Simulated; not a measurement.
# SiC/Be2C/Hf: a contact from a semiconductor to a metal, part 2 of 5

Wanted: barrier heights, local density of states and T(E) for SiC/Be2C/Hf. The semiconductor is SiC zinc blende(111), undoped, with its far face capped by hydrogen, and the metal is Hf hcp(0001), with Be2C fluorite(111) between them (whole trilayers). After relaxation the nearest pair at the metal is Hf–Be at 2.57 Å, at a slant. The common net has a side of 3.062 Å, which strains the semiconductor by -1.1 %, the layer between by +0.0 % and the metal by -4.3 %, against typed lattice constants near PBE's. The first steps treat the bulk crystals alone.

PBE DFT, plane waves, PAW files (the session's first sound run).

So far: Starting point; Layer spacing of the electrode, 6 atoms, electrode SiC zinc blende(111).

**3. The strained electrode, 2 atoms, electrode Hf hcp(0001)**

System of this step: Hf. The structure is hexagonal, space group P6_3/mmc (No. 194). The conventional cell has a = 3.062 Å, b = 3.062 Å, c = 5.202 Å, α = 90.00°, β = 90.00°, γ = 120.00°. Hf has 12 Hf at 3.06 to 3.15 Å nearest.

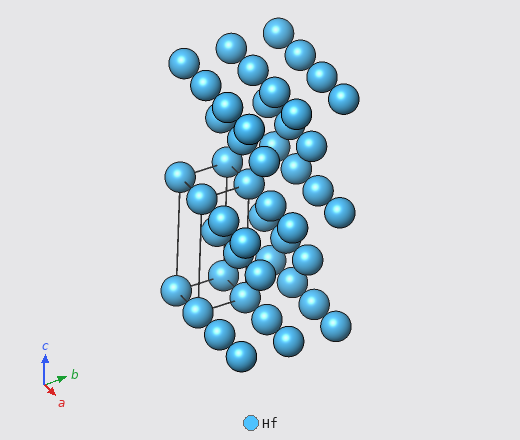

The cell of this step (hafnium blue). 3×2×2 cells are drawn. Some periodic images of atoms are drawn too.

The electrode is held to the junction's net and relaxed along the normal; its spacing is used for the ideal lead layers.

The input, input.yaml:

```yaml
crystal:
  lattice:
    - [3.062, 0.0, 0.0]
    - [-1.531, 2.6517697864, 0.0]
    - [0.0, 0.0, 5.202446875]
  atoms:
    - { symbol: Hf, position: [0.0, 0.0, 0.0] }
    - { symbol: Hf, position: [0.3333333333, 0.6666666667, 0.5] }
kpoints:
  mp_grid: { grid: [12, 12, 6] }
scf:
  occupations: { method: fermi_dirac, width: 0.1 }
  max_iter: 150
hamiltonian:
  xc: pbe
relax:
  f_tol: 0.01
  max_steps: 40
  cell: { fix: [a, b, angles] }
```

Run with:

```sh
dft run input.yaml --threads 4 --pin off --max-ram 10240MiB --backend cpu --events-out ev --progress --plain --runs-dir out
```

Numbers of over 12 decimals in the logs are rounded to 6 here.

Output:

```text
[...]
Crystal: 2 atoms, lattice volume = 42.242 Å³
Basis set: ecut = 420 eV, 821 PW (Γ), exchange–correlation on 48×48×72 points (8 copies of the dense FFT grid, shifted against one another)
Bands: 32, of which v1, the nominal top of the filled ones, is band 26 counted from 1 (25 counted from 0)
Symmetry: 24 space group operations
[...]
k-points: 76 of 864
[...]
SCF iter   1: F=—  HF=-31442.628196 eV  |F-HF|=—  |Δ(HF+E_count)|=         —  Δρ=3.04e-3  dr2=1.84e-3  ethr=1.77e-3  ⟨swp⟩=4.6  Hψ=8069  notcnv=0
[...]
SCF iter   6: F=-31442.628290 eV  HF=-31442.628290 eV  |F-HF|=9.82e-11  |Δ(HF+E_count)|=   3.02e-7  Δρ=1.12e-5  dr2=2.65e-8  ethr=1.92e-10  ⟨swp⟩=5.3  Hψ=9760  notcnv=0
SCF 1 converged in 6 iterations: F = -31442.628290 eV  dr2 = 2.65e-8
[...]
relax step   1: F+E_penalty+E_count = -31442.62829028 eV  Δ(F+E_penalty+E_count) = +0.000e0 eV  max|allowed force component| = 1.850e-17 eV/Å  Δτ_max = 0.0000 Å  P = +7.755 GPa  Ω = 42.242 Å³  fix = [a, b, alpha, beta, gamma]  reactions: a +10.818, b +10.818 GPa  (6 SCF iters, dr2 threshold 1.00e-7 eV, accepted)
Crystal: 2 atoms, lattice volume = 42.892 Å³
Basis set: ecut = 420 eV, 845 PW (Γ), exchange–correlation on 48×48×72 points (8 copies of the dense FFT grid, shifted against one another)
[...]
SCF iter   5: F=-31442.628640 eV  HF=-31442.628640 eV  |F-HF|=7.79e-9  |Δ(HF+E_count)|=   5.12e-7  Δρ=1.21e-5  dr2=3.85e-8  ethr=3.85e-10  ⟨swp⟩=3.2  Hψ=11093  notcnv=0
SCF 2 converged in 5 iterations: F = -31442.628640 eV  dr2 = 3.85e-8
relax step   2: F+E_penalty+E_count = -31442.62863967 eV  Δ(F+E_penalty+E_count) = -3.494e-4 eV  max|allowed force component| = 1.434e-16 eV/Å  Δτ_max = 0.0000 Å  P = +5.843 GPa  Ω = 42.892 Å³  energy of the carried Pulay correction = -1.964e-4 eV  fix = [a, b, alpha, beta, gamma]  reactions: a +9.419, b +9.419 GPa  (5 SCF iters, dr2 threshold 2.00e-7 eV, accepted)
Crystal: 2 atoms, lattice volume = 42.603 Å³
[...]
SCF iter   5: F=-31442.629951 eV  HF=-31442.629951 eV  |F-HF|=1.91e-9  |Δ(HF+E_count)|=   8.93e-8  Δρ=5.66e-6  dr2=8.12e-9  ethr=3.85e-10  ⟨swp⟩=4.6  Hψ=9215  notcnv=0
SCF 3 converged in 5 iterations: F = -31442.629951 eV  dr2 = 8.12e-9
relax step   3: F+E_penalty+E_count = -31442.62995132 eV  Δ(F+E_penalty+E_count) = -1.312e-3 eV  max|allowed force component| = 3.053e-16 eV/Å  Δτ_max = 0.0000 Å  P = +6.678 GPa  Ω = 42.603 Å³  energy of the carried Pulay correction = -1.093e-4 eV  fix = [a, b, alpha, beta, gamma]  reactions: a +10.037, b +10.037 GPa  (5 SCF iters, dr2 threshold 2.00e-7 eV, accepted)
[...]
SCF iter   5: F=-31442.630065 eV  HF=-31442.630065 eV  |F-HF|=7.28e-12  |Δ(HF+E_count)|=  2.91e-11  Δρ=1.02e-7  dr2=4.49e-12  ethr=1.00e-12  ⟨swp⟩=5.8  Hψ=13304  notcnv=0
SCF 4 converged in 5 iterations: F = -31442.630065 eV  dr2 = 4.49e-12
relax step   4: F+E_penalty+E_count = -31442.63006529 eV  Δ(F+E_penalty+E_count) = -1.140e-4 eV  max|allowed force component| = 3.007e-16 eV/Å  Δτ_max = 0.0000 Å  P = +6.678 GPa  Ω = 42.603 Å³  fix = [a, b, alpha, beta, gamma]  reactions: a +10.037, b +10.037 GPa  stress off target by 3.81e-2 GPa on what of the cell is left free  SCF on the basis re-selected at this cell (its energy is not comparable with the rows above)  (5 SCF iters)
basis re-selected at this cell: Δ(F+E_penalty+E_count) = -1.140e-4 eV, ΔP = +0.000 GPa vs the last step (what re-selecting the basis moved, of the pressure what is left beyond the Pulay correction that the steps carried, after the strain that the cell walked since its last selection, with what the two solves' SCF thresholds leave and, on support functions, any second-order correction that the steps lacked; it is no m [...]
SCF converged after 5 iterations
Free energy (F): -31442.630065 eV
[...]
Internal energy: -31442.567884 eV  (E = F + TS)
E sigma→0 (E₀):  -31442.598975 eV
Entropy (-TS):   -0.062181 eV (-31.091 meV/atom)
Fermi energy:    20.942465 eV
[...]
--- Stress (GPa, compression-positive) ---
       10.036770       0.000000       0.000000
        0.000000      10.036770      -0.000000
        0.000000      -0.000000      -0.038106
  P = ⅓ Tr σ = 6.6785 GPa (66.785 kbar)
--- Relaxed structure (3 steps of the walk, 3 accepted, 1 SCFs on fresh bases) ---
[...]
cell:  # Å, volume = 42.6029 Å³
    - [3.062000, 0, 0]
    - [-1.531000, 2.651770, 0]
    - [0, 0, 5.246840]
  atoms:
    - { symbol: Hf, position: [9.25185853962003e-18, -5.08852219630634e-17, 0] }
    - { symbol: Hf, position: [0.333333, 0.666667, 0.5] }
```

It took 4.8 s on 4 threads of Arm Neoverse V2, shared host; peak memory 0.4 GiB; 18 s of CPU time.

Step by step:

| step | energy less that of the first step (eV) | largest force component (eV/Å) | pressure (GPa) | volume (Å³) |
| --- | --- | --- | --- | --- |
| 1 | 0.0000 | 0.0000 | 7.76 | 42.24 |
| 2 | -0.0003 | 0.0000 | 5.84 | 42.89 |
| 3 | -0.0017 | 0.0000 | 6.68 | 42.60 |
| 4* | -0.0018 | 0.0000 | 6.68 | 42.60 |

Relaxation steps marked * repeat the geometry before them on a plane-wave basis chosen anew for their cell, so energy and pressure can jump there.

Forces are held to the 24 operations that the run works with; a distortion that breaks them can't arise in this run.

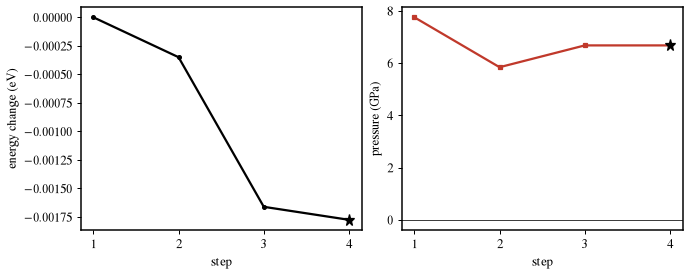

Energy and pressure along the relaxation. Stars mark steps on a basis chosen anew.

| conventional cell, symmetrised | before | after | change |
| --- | --- | --- | --- |
| a (Å) | 3.062 | 3.062 | +0.0 % |
| b (Å) | 3.062 | 3.062 | +0.0 % |
| c (Å) | 5.202 | 5.247 | +0.9 % |
| volume (Å³/atom) | 21.12 | 21.30 | +0.9 % |

Final coordinates:

```xyz
2
Lattice="3.0620 0.0000 0.0000 -1.5310 2.6518 0.0000 0.0000 0.0000 5.2468" Properties=species:S:1:pos:R:3 pbc="T T T"
Hf    0.0000    0.0000    0.0000
Hf    0.0000    1.7678    2.6234
```

This step gave:

| Quantity | Value |
| --- | --- |
| free energy | -31442.6301 eV |
| Fermi energy | 20.94 eV |
| pressure | 6.678 GPa |

**4. Relaxation**

System of this step: SiC/Be2C/Hf. The cell holds 21 atoms: 6 C, 3 Si, 6 Be, 5 Hf and 1 H. Its edges and angles: a = 3.062 Å, b = 3.062 Å, c = 41.679 Å, α = 90.0°, β = 90.0°, γ = 120.0°. Vacuum lies along c.

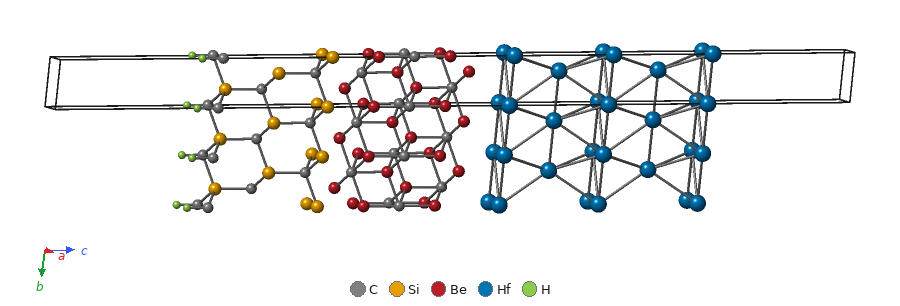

The cell of this step (carbon grey, silicon orange, beryllium red, hafnium blue, hydrogen green). Bonds to atoms that aren't drawn are left out. 1×3×1 cells are drawn. Some periodic images of atoms are drawn too.

The bonds at the contact set its dipole, and with it the barrier heights, so the interface is relaxed first in a short slab. The dipole correction removes the field between the unlike outer faces.

The input, input.yaml:

```yaml
crystal:
  lattice:
    - [3.062, 0.0, 0.0]
    - [-1.531, 2.6517697864, 0.0]
    - [0.0, 0.0, 41.6789481549]
  atoms:
    - { symbol: C, position: [0.0, 0.0, 0.1919434236] }
    - { symbol: Si, position: [0.33333333, 0.66666667, 0.2072321451] }
    - { symbol: C, position: [0.33333333, 0.66666667, 0.2530983098] }
    - { symbol: Si, position: [0.66666667, 0.33333333, 0.2683870314] }
    - { symbol: C, position: [0.66666667, 0.33333333, 0.314253196] }
    - { symbol: Si, position: [0.0, 0.0, 0.3295419176] }
    - { symbol: Be, position: [0.33333333, 0.66666667, 0.3576158853] }
    - { symbol: C, position: [0.66666667, 0.33333333, 0.372610245] }
    - { symbol: Be, position: [0.0, 0.0, 0.3876046047] }
    - { symbol: Be, position: [0.66666667, 0.33333333, 0.417593324] }
    - { symbol: C, position: [0.0, 0.0, 0.4325876837] }
    - { symbol: Be, position: [0.33333333, 0.66666667, 0.4475820434] }
    - { symbol: Be, position: [0.0, 0.0, 0.4775707628] }
    - { symbol: C, position: [0.33333333, 0.66666667, 0.4925651225] }
    - { symbol: Be, position: [0.66666667, 0.33333333, 0.5075594822] }
    - { symbol: Hf, position: [0.0, 0.0, 0.5584127104] }
    - { symbol: Hf, position: [0.66666667, 0.33333333, 0.6208236769] }
    - { symbol: Hf, position: [0.0, 0.0, 0.6832346434] }
    - { symbol: Hf, position: [0.66666667, 0.33333333, 0.7456456099] }
    - { symbol: Hf, position: [0.0, 0.0, 0.8080565764] }
    - { symbol: H, position: [0.0, 0.0, 0.1655512028] }
kpoints:
  mp_grid: { grid: [8, 8, 1] }
scf:
  occupations: { method: fermi_dirac, width: 0.1 }
  max_iter: 150
hamiltonian:
  xc: pbe
efield:
  axis: 3
  dipole_correction: true
relax:
  f_tol: 0.04
  max_steps: 60
output:
  forces: true
```

Output:

```text
[...]
Crystal: 21 atoms, lattice volume = 338.421 Å³
Basis set: ecut = 420 eV, 6571 PW (Γ), exchange–correlation on 48×48×576 points (8 copies of the dense FFT grid, shifted against one another)
Bands: 111, of which v1, the nominal top of the filled ones, is band 90 counted from 1 (89 counted from 0)
Symmetry: 6 space group operations
[...]
k-points: 10 of 64 (time reversal used)
[...]
SCF iter   1: F=—  HF=-82589.050580 eV  |F-HF|=—  |Δ(HF+E_count)|=         —  Δρ=1.31e-2  dr2=6.37e1  ethr=1.77e-3  p=-0.077 e·Å  D=-4.14e-2 V/Å  ΔV_dip=1.72 eV  dr2_dipole=3.14e1  V_vac-E_F(+/−)=4.51/2.78 eV  ⟨swp⟩=9.4  Hψ=5671  notcnv=0  defer=25
efield: sawtooth ramp at fractional position 0.9368 (placed from the atoms, in the widest stretch of the axis that holds none; the zero of the levels goes with the place), width 0.1000; the density the first Hamiltonian is built on has a dipole p = -0.077 e·Å; the dipole correction subtracts the counter field D = -4.14e-2 V/Å, which shifts the + side's vacuum level by +1.72 eV against the − side's; the planar-averaged density in the ramp window peaks in size at 2.1e-4 e/Å³
[...]
SCF iter   2: F=—  HF=-82588.790359 eV  |F-HF|=—  |Δ(HF+E_count)|=   2.60e-1  Δρ=1.14e-2  dr2=6.27e0  ethr=1.77e-3  p=0.050 e·Å  D=2.65e-2 V/Å  ΔV_dip=-1.11 eV  dr2_dipole=8.42e-1  V_vac-E_F(+/−)=4.43/5.54 eV  ⟨swp⟩=4.1  Hψ=1752  notcnv=1  defer=44
[...]
SCF iter  10: F=-82588.437329 eV  HF=-82588.437380 eV  |F-HF|=5.18e-5  |Δ(HF+E_count)|=   5.56e-5  Δρ=2.10e-5  dr2=2.46e-5  ethr=2.23e-8  p=-0.056 e·Å  D=-2.98e-2 V/Å  ΔV_dip=1.24 eV  dr2_dipole=2.82e-5  V_vac-E_F(+/−)=4.44/3.20 eV  ⟨swp⟩=4.0  Hψ=4987  notcnv=0
WARN: efield: at this solve's end the planar-averaged density reaches 1.11e-4 e/Å³ inside the ramp window [0.9128, 0.0608] (bound 1e-5 e/Å³); the window's nearer edge stands 4.37 Å from this solve's nearest atom along the axis. Its work functions, free energy, forces, stress, dipole, levels and responses can be off, and this figure does not tell by how much. The cell may have no vacuum along `efield.axis`. A short vacuum, a low `basis.ecutwfc` or `basis.ecutrho_ratio` and negative occupations (`scf.occupations.method`) can put density there. See the manual's quickstart, § The vacuum guard
SCF 1 converged in 10 iterations: F = -82588.437329 eV  dr2 = 2.46e-5
[...]
relax step   1: F+E_penalty+E_count = -82588.43732874 eV  Δ(F+E_penalty+E_count) = +0.000e0 eV  max|allowed force component| = 4.397e0 eV/Å  Δτ_max = 0.0000 Å  (10 SCF iters, dr2 threshold 4.00e-5 eV, accepted)
[...]
SCF iter   1: F=—  HF=-82590.712735 eV  |F-HF|=—  |Δ(HF+E_count)|=         —  Δρ=1.60e-2  dr2=5.67e0  ethr=3.10e-3  p=-0.056 e·Å  D=-2.98e-2 V/Å  ΔV_dip=1.24 eV  dr2_dipole=2.30e0  V_vac-E_F(+/−)=4.49/3.25 eV  ⟨swp⟩=5.5  Hψ=3623  notcnv=0  defer=19
efield: sawtooth ramp at fractional position 0.9368 (handed on by an earlier solve), width 0.1000; the density the first Hamiltonian is built on has a dipole p = -0.056 e·Å; the dipole correction subtracts the counter field D = -2.98e-2 V/Å, which shifts the + side's vacuum level by +1.24 eV against the − side's; the planar-averaged density in the ramp window peaks in size at 9.2e-5 e/Å³
[...]
SCF iter   2: F=—  HF=-82590.449984 eV  |F-HF|=—  |Δ(HF+E_count)|=   2.63e-1  Δρ=7.93e-3  dr2=5.07e-1  ethr=3.10e-3  p=-0.035 e·Å  D=-1.89e-2 V/Å  ΔV_dip=0.79 eV  dr2_dipole=4.21e-4  V_vac-E_F(+/−)=4.40/3.61 eV  ⟨swp⟩=2.4  Hψ=1892  notcnv=0  defer=48
[...]
SCF iter   7: F=-82590.343899 eV  HF=-82590.343924 eV  |F-HF|=2.57e-5  |Δ(HF+E_count)|=   1.52e-5  Δρ=6.16e-5  dr2=3.00e-5  ethr=5.59e-8  p=-0.058 e·Å  D=-3.11e-2 V/Å  ΔV_dip=1.30 eV  dr2_dipole=4.17e-6  V_vac-E_F(+/−)=4.46/3.16 eV  ⟨swp⟩=3.5  Hψ=4638  notcnv=0
[...]
SCF 2 converged in 7 iterations: F = -82590.343899 eV  dr2 = 3.00e-5
relax step   2: F+E_penalty+E_count = -82590.34389857 eV  Δ(F+E_penalty+E_count) = -1.907e0 eV  max|allowed force component| = 3.357e0 eV/Å  Δτ_max = 0.1975 Å  (7 SCF iters, dr2 threshold 1.00e-4 eV, accepted)
[...]
SCF iter   7: F=-82591.380377 eV  HF=-82591.380455 eV  |F-HF|=7.87e-5  |Δ(HF+E_count)|=   6.32e-6  Δρ=9.25e-5  dr2=6.76e-5  ethr=5.59e-8  p=-0.055 e·Å  D=-2.92e-2 V/Å  ΔV_dip=1.22 eV  dr2_dipole=1.80e-5  V_vac-E_F(+/−)=4.47/3.25 eV  ⟨swp⟩=4.0  Hψ=4562  notcnv=0
[...]
SCF 3 converged in 7 iterations: F = -82591.380377 eV  dr2 = 6.76e-5
relax step   3: F+E_penalty+E_count = -82591.38037663 eV  Δ(F+E_penalty+E_count) = -1.036e0 eV  max|allowed force component| = 1.559e0 eV/Å  Δτ_max = 0.1943 Å  (7 SCF iters, dr2 threshold 1.00e-4 eV, accepted)
[...]
relax step   4: F+E_penalty+E_count = -82591.77474287 eV  Δ(F+E_penalty+E_count) = -3.944e-1 eV  max|allowed force component| = 5.189e-1 eV/Å  Δτ_max = 0.2000 Å  (7 SCF iters, dr2 threshold 1.00e-4 eV, accepted)
[...]
relax step   5: F+E_penalty+E_count = -82591.90788533 eV  Δ(F+E_penalty+E_count) = -1.331e-1 eV  max|allowed force component| = 2.738e-1 eV/Å  Δτ_max = 0.2000 Å  (8 SCF iters, dr2 threshold 2.98e-5 eV, accepted)
[...]
relax step   6: F+E_penalty+E_count = -82591.91391195 eV  Δ(F+E_penalty+E_count) = -6.027e-3 eV  max|allowed force component| = 3.737e-1 eV/Å  Δτ_max = 0.1018 Å  (8 SCF iters, dr2 threshold 8.30e-6 eV, accepted)
[...]
relax step   7: F+E_penalty+E_count = -82591.92686803 eV  Δ(F+E_penalty+E_count) = -1.296e-2 eV  max|allowed force component| = 5.104e-2 eV/Å  Δτ_max = 0.0226 Å  (6 SCF iters, dr2 threshold 3.89e-5 eV, accepted)
[...]
relax step   8: F+E_penalty+E_count = -82591.92692258 eV  Δ(F+E_penalty+E_count) = -5.455e-5 eV  max|allowed force component| = 7.203e-2 eV/Å  Δτ_max = 0.0205 Å  (9 SCF iters, accepted)
SCF iter   1: F=—  HF=-82591.927731 eV  |F-HF|=—  |Δ(HF+E_count)|=         —  Δρ=3.84e-4  dr2=1.18e-2  ethr=2.79e-5  p=-0.064 e·Å  D=-3.41e-2 V/Å  ΔV_dip=1.42 eV  dr2_dipole=9.22e-3  V_vac-E_F(+/−)=4.47/3.05 eV  ⟨swp⟩=2.1  Hψ=2215  notcnv=0  defer=46
[...]
SCF iter   7: F=-82591.927660 eV  HF=-82591.927660 eV  |F-HF|=8.40e-8  |Δ(HF+E_count)|=   6.02e-9  Δρ=2.60e-6  dr2=8.09e-8  ethr=5.59e-11  p=-0.064 e·Å  D=-3.40e-2 V/Å  ΔV_dip=1.42 eV  dr2_dipole=2.12e-8  V_vac-E_F(+/−)=4.47/3.05 eV  ⟨swp⟩=4.0  Hψ=4951  notcnv=0
[...]
SCF 9 converged in 7 iterations: F = -82591.927660 eV  dr2 = 8.09e-8
relax step   9: F+E_penalty+E_count = -82591.92765962 eV  Δ(F+E_penalty+E_count) = -7.370e-4 eV  max|allowed force component| = 1.774e-2 eV/Å  Δτ_max = 0.0062 Å  (7 SCF iters, accepted)
SCF converged after 7 iterations
Free energy (F): -82591.927660 eV
[...]
Internal energy: -82591.671094 eV  (E = F + TS)
E sigma→0 (E₀):  -82591.799377 eV
Entropy (-TS):   -0.256565 eV (-12.217 meV/atom)
Fermi energy:    9.212694 eV
Dipole field:    D = -0.034199 V/Å  (p = -0.063960 e·Å, saw-weighted, corrected)
Work function:   Φ+ = 4.4685 eV (in doubt: plateau slope 1.5e-2 eV/Å)   Φ− = 3.0453 eV
Levels:          The Fermi level and band energies are counted from a zero that moves with the ramp; work functions are not
Vacuum region:   at the solve's end the planar-averaged density reaches 1.35e-4 e/Å³ inside the ramp window [0.9128, 0.0608] (bound 1e-5 e/Å³)
[...]
--- Forces (eV/Å), atoms counted from 1 ---
  atom   1  C      0.00000000     0.00000000    -0.00187268
  atom   2  Si    -0.00000000    -0.00000000    -0.00043772
  atom   3  C     -0.00000000     0.00000000     0.00159894
  atom   4  Si    -0.00000000    -0.00000000     0.00042023
  atom   5  C     -0.00000000     0.00000000    -0.00941545
  atom   6  Si     0.00000000    -0.00000000     0.01110086
  atom   7  Be     0.00000000     0.00000000     0.00101710
  atom   8  C      0.00000000    -0.00000000     0.00233356
  atom   9  Be     0.00000000    -0.00000000    -0.01773672
  atom  10  Be     0.00000000     0.00000000     0.00690842
  atom  11  C      0.00000000    -0.00000000    -0.00718475
  atom  12  Be     0.00000000    -0.00000000     0.00940436
  atom  13  Be     0.00000000     0.00000000    -0.00884666
  atom  14  C      0.00000000    -0.00000000     0.01121515
  atom  15  Be     0.00000000    -0.00000000    -0.00802253
  atom  16  Hf     0.00000000    -0.00000000     0.00878390
  atom  17  Hf     0.00000000     0.00000000    -0.00201892
  atom  18  Hf     0.00000000    -0.00000000    -0.00377139
  atom  19  Hf     0.00000000     0.00000000     0.00396492
  atom  20  Hf     0.00000000    -0.00000000    -0.00203925
  atom  21  H      0.00000000    -0.00000000     0.00458278
  max |Σ_I F_I| component: 1.58e-5 eV/Å
--- Relaxed structure (9 steps of the walk, 9 accepted, 0 SCFs on fresh bases) ---
  F+E_penalty+E_count = -82591.92765962 eV   max|allowed force component| = 1.774e-2 eV/Å
  atoms:
    - { symbol: C, position: [3.220256955518822e-17, -2.6433881514075736e-17, 0.176907] }
    - { symbol: Si, position: [0.333333, 0.666667, 0.191418] }
    - { symbol: C, position: [0.333333, 0.666667, 0.236865] }
    - { symbol: Si, position: [0.666667, 0.333333, 0.252183] }
    - { symbol: C, position: [0.666667, 0.333333, 0.297714] }
    - { symbol: Si, position: [3.139223884070492e-17, -2.6433881514075736e-17, 0.312897] }
    - { symbol: Be, position: [0.333333, 0.666667, 0.367500] }
    - { symbol: C, position: [0.666667, 0.333333, 0.384063] }
    - { symbol: Be, position: [4.348135272047146e-17, -2.643388151407578e-17, 0.394959] }
    - { symbol: Be, position: [0.666667, 0.333333, 0.427703] }
    - { symbol: C, position: [4.618852330636288e-17, -2.6433881514075714e-17, 0.445316] }
    - { symbol: Be, position: [0.333333, 0.666667, 0.456861] }
    - { symbol: Be, position: [4.5521680752181755e-17, -2.6433881514075717e-17, 0.488976] }
    - { symbol: C, position: [0.333333, 0.666667, 0.507825] }
    - { symbol: Be, position: [0.666667, 0.333333, 0.516062] }
    - { symbol: Hf, position: [4.1044583692103604e-17, -2.6433881514075733e-17, 0.560930] }
    - { symbol: Hf, position: [0.666667, 0.333333, 0.623581] }
    - { symbol: Hf, position: [4.146370280987956e-17, -2.6433881514075727e-17, 0.686584] }
    - { symbol: Hf, position: [0.666667, 0.333333, 0.750779] }
    - { symbol: Hf, position: [4.073197190895249e-17, -2.6433881514075736e-17, 0.809953] }
    - { symbol: H, position: [3.214153313726393e-17, -2.6433881514075736e-17, 0.150394] }
```

Run time: 99 s. Hardware: 4 threads; peak memory 1.2 GiB; 6.4 min of CPU time.

(Part 2 of 5 ends here.)

[Logs are printed without paths, hosts, clocks, repeated set-up lines and the standing remarks that a program may print on its own settings, such as how far it seeks lower states.]

[Hosts, paths, dates, database ids (printed as entryN), source tags and the programs' standing remarks are cut or masked in the printed files.]
